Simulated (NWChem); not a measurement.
# the pair CH2AlN···CH3Cl, step by step

Wanted: the energy (singlet C2H5AlClN, MP2/def2-SVPD), then a single-point energy (singlet CH2AlN, MP2/def2-SVPD), then a single-point energy (singlet CH3Cl, MP2/def2-SVPD), then a single-point energy (singlet CH2AlN, MP2/def2-SVPD), then a single-point energy (singlet CH3Cl, MP2/def2-SVPD) of C2H5AlClN and its partners. 

The calculation is run with NWChem 7.3.0.

**1. The system as given**

C2H5AlClN: 10 atoms, total charge 0, spin state singlet. The two molecules were placed rigidly side by side, at 0.9 times their contact distance; the pair isn't optimised.

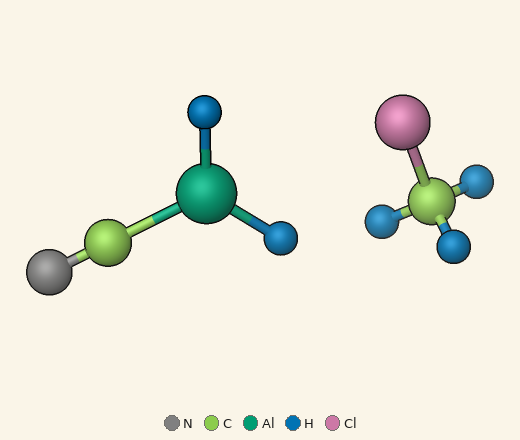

The structure, seen from a chosen angle (nitrogen grey, carbon green, aluminium teal, hydrogen blue, chlorine pink).

**2. A single-point energy at MP2/def2-SVPD (run 1)**

File c2h5alcln.nw:

```
start c2h5alcln
title "C2H5AlClN energy"
memory total 2200 mb
charge 0

geometry noautosym nocenter noautoz
   N      1.372320    -1.331260     1.402480
   C      0.704220    -0.683260     0.720080
   Al    -0.417180     0.404740    -0.426320
   H     -1.639680    -0.308160    -1.111920
   H     -0.019680     1.917940    -0.584320
   C     -4.094890     0.453200    -2.160390
   Cl    -3.139000     1.943860    -2.247770
   H     -3.912370    -0.130270    -3.059730
   H     -5.147250     0.718460    -2.090260
   H     -3.787640    -0.105770    -1.279560
end

basis spherical bse
   * library def2-SVPD
end

scf
   thresh 1e-08
   maxiter 80
   noprint "final vectors analysis"
end

mp2
   freeze core 13
   tight
end

task mp2 energy
```

Run with:

```
$ nwchem c2h5alcln.nw > c2h5alcln.out
```

Output:

```text
[...]
  functions       =   151
[...]
  wavefunction    = RHF
[...]
         Total SCF energy =   -834.190375625649
      One-electron energy =  -1559.151121308837
      Two-electron energy =    519.594189429184
 Nuclear repulsion energy =    205.366556254004
        Time for solution =     30.0s
[...]
          Total MP2 energy          -834.852435786220
[...]
```

Wall time 35 s (1 thread of AMD EPYC 9R45 (Zen 5), shared host); peak memory 0.83 GiB.

**3. CH2AlN: the energy at MP2/def2-SVPD (run 2)**

File input.nw:

```
start input
title "CH2AlN energy"
memory 2200 mb
geometry units angstrom noautosym nocenter noautoz
  N     1.372320   -1.331260    1.402480
  C     0.704220   -0.683260    0.720080
  Al   -0.417180    0.404740   -0.426320
  H    -1.639680   -0.308160   -1.111920
  H    -0.019680    1.917940   -0.584320
end
basis "ao basis" spherical bse
  * library def2-SVPD
end
scf
  thresh 1e-08
  maxiter 80
  print low
end
mp2
  freeze core 7
  tight
end
task mp2 energy
```

Run with:

```
$ nwchem input.nw > input.out
```

Output:

```text
[...]
  functions       =    80
[...]
  wavefunction    = RHF
[...]
         Total SCF energy =   -335.247513666333
      One-electron energy =   -599.620299284502
      Two-electron energy =    195.358625043064
 Nuclear repulsion energy =     69.014160575105
        Time for solution =      3.8s
[...]
          Total MP2 energy          -335.601811847067
[...]
```

Run time: 5.1 s. Hardware: 1 thread of AMD EPYC 9R45 (Zen 5), shared host; peak memory 0.15 GiB.

**4. CH3Cl: the energy at MP2/def2-SVPD (run 3)**

File calc.nw:

```
start calc
memory stack 880 mb heap 220 mb global 1100 mb
charge 0
geometry units atomic noautosym nocenter noautoz
C   -7.73822061   0.85642388  -4.08254542
Cl  -5.93185031   3.67336302  -4.24766969
H   -7.39330780  -0.24617462  -5.78205172
H   -9.72689279   1.35769263  -3.95001893
H   -7.15760226  -0.19987633  -2.41801796
end
basis spherical bse
C library def2-SVPD
Cl library def2-SVPD
H library def2-SVPD
end
scf
thresh 1e-08
maxiter 80
noprint "final vectors analysis"
end
mp2
freeze core 6
tight
end
task mp2 energy
```

Run with:

```
$ nwchem calc.nw > calc.out
```

Output:

```text
[...]
  functions       =    71
[...]
  wavefunction    = RHF
[...]
         Total SCF energy =   -498.945483982213
      One-electron energy =   -790.073232547029
      Two-electron energy =    239.589487055441
 Nuclear repulsion energy =     51.538261509375
        Time for solution =      2.1s
[...]
          Total MP2 energy          -499.247753481399
[...]
```

Wall time 3.3 s (1 thread of AMD EPYC 9R45 (Zen 5), shared host); peak memory 0.14 GiB.

**5. CH2AlN among ghost functions: the energy at MP2/def2-SVPD (with ghost functions) (run 4)**

File calc.nw:

```
start calc
title "CH2AlN energy"
memory stack 880 mb heap 220 mb global 1100 mb

geometry units bohr noautosym nocenter noautoz
  N   2.59330896 -2.51571680  2.65030310
  C   1.33078293 -1.29117427  1.36075399
  Al -0.78835594  0.76484775 -0.80562804
  H  -3.09854613 -0.58233800 -2.10122427
  H  -0.03718981  3.62438132 -1.10420477
  bqC     -7.738221     0.856424    -4.082545
  bqCl    -5.931850     3.673363    -4.247670
  bqH     -7.393308    -0.246175    -5.782052
  bqH     -9.726893     1.357693    -3.950019
  bqH     -7.157602    -0.199876    -2.418018
end

basis spherical bse
  N library def2-SVPD
  C library def2-SVPD
  Al library def2-SVPD
  H library def2-SVPD
  bqC library C def2-SVPD
  bqCl library Cl def2-SVPD
  bqH library H def2-SVPD
end

scf
  thresh 1e-08
  maxiter 80
  noprint "final vectors analysis"
end

mp2
  freeze core 7
  tight
end

task mp2 energy
```

Run with:

```
$ nwchem calc.nw > calc.out
```

Output:

```text
[...]
  functions       =   151
[...]
  wavefunction    = RHF
[...]
         Total SCF energy =   -335.247865068640
      One-electron energy =   -599.613342998150
      Two-electron energy =    195.351322340223
 Nuclear repulsion energy =     69.014155589287
        Time for solution =     25.6s
[...]
          Total MP2 energy          -335.602799433264
[...]
```

Wall time 30 s (1 thread of AMD EPYC 9R45 (Zen 5), shared host); peak memory 0.5 GiB.

**6. CH3Cl among ghost functions: a single-point energy at MP2/def2-SVPD (with ghost functions) (run 5)**

File a.nw:

```
start a
memory stack 880 mb heap 220 mb global 1100 mb

geometry noautosym nocenter noautoz
  C    -4.094890    0.453200   -2.160390
  Cl   -3.139000    1.943860   -2.247770
  H    -3.912370   -0.130270   -3.059730
  H    -5.147250    0.718460   -2.090260
  H    -3.787640   -0.105770   -1.279560
  bqN      1.372320    -1.331260     1.402480
  bqC      0.704220    -0.683260     0.720080
  bqAl    -0.417180     0.404740    -0.426320
  bqH     -1.639680    -0.308160    -1.111920
  bqH     -0.019680     1.917940    -0.584320
end

basis spherical bse
  C library def2-SVPD
  Cl library def2-SVPD
  H library def2-SVPD
  bqN library N def2-SVPD
  bqC library C def2-SVPD
  bqAl library Al def2-SVPD
  bqH library H def2-SVPD
end

scf
  thresh 1e-08
  maxiter 80
  noprint "final vectors analysis"
end

mp2
  freeze core 6
  tight
end

task mp2 energy
```

Run with:

```
$ nwchem a.nw > a.out
```

Output:

```text
[...]
  functions       =   151
[...]
  wavefunction    = RHF
[...]
         Total SCF energy =   -498.945959552396
      One-electron energy =   -790.070307889136
      Two-electron energy =    239.586083205296
 Nuclear repulsion energy =     51.538265131444
        Time for solution =     20.9s
[...]
          Total MP2 energy          -499.249447863824
[...]
```

Wall time 26 s (1 thread of AMD EPYC 9R45 (Zen 5), shared host); peak memory 0.51 GiB.

**7. What came out**

| quantity | value |
| --- | --- |
| run 1, MP2/def2-SVPD: total energy | -834.85244 Eh |
| run 1, MP2/def2-SVPD: correlation energy (13 core orbitals frozen) | -662.1 mEh |
| CH2AlN: total energy | -335.60181 Eh |
| CH2AlN: correlation energy (7 core orbitals frozen) | -354.3 mEh |
| CH3Cl: total energy | -499.24775 Eh |
| CH3Cl: correlation energy (6 core orbitals frozen) | -302.3 mEh |
| CH2AlN among ghost functions: total energy | -335.60280 Eh |
| CH2AlN among ghost functions: correlation energy (7 core orbitals frozen) | -354.9 mEh |
| CH3Cl among ghost functions: total energy | -499.24945 Eh |
| CH3Cl among ghost functions: correlation energy (6 core orbitals frozen) | -303.5 mEh |
| interaction energy of the rigid parts CH2AlN and CH3Cl (parts in their own basis; closest atoms 2.16 Å apart) | -0.078 eV |
| interaction energy of the rigid parts CH2AlN and CH3Cl (parts in the whole basis, counterpoise; closest atoms 2.16 Å apart) | -0.005 eV |

The interaction energy of the rigid parts CH2AlN and CH3Cl (parts in their own basis; closest atoms 2.16 Å apart) is −0.08 eV (−7.5 kJ/mol): the parts attract. Without counterpoise this holds the superposition error of the basis. The interaction energy of the rigid parts CH2AlN and CH3Cl (parts in the whole basis, counterpoise; closest atoms 2.16 Å apart) is −0.01 eV (−0.5 kJ/mol). The basis-set superposition error is 7.0 kJ/mol. Mulliken charges (run 1, MP2/def2-SVPD) run from -0.51 on Cl7 to +1.06 on Al3; in a basis this large or diffuse they mean little.
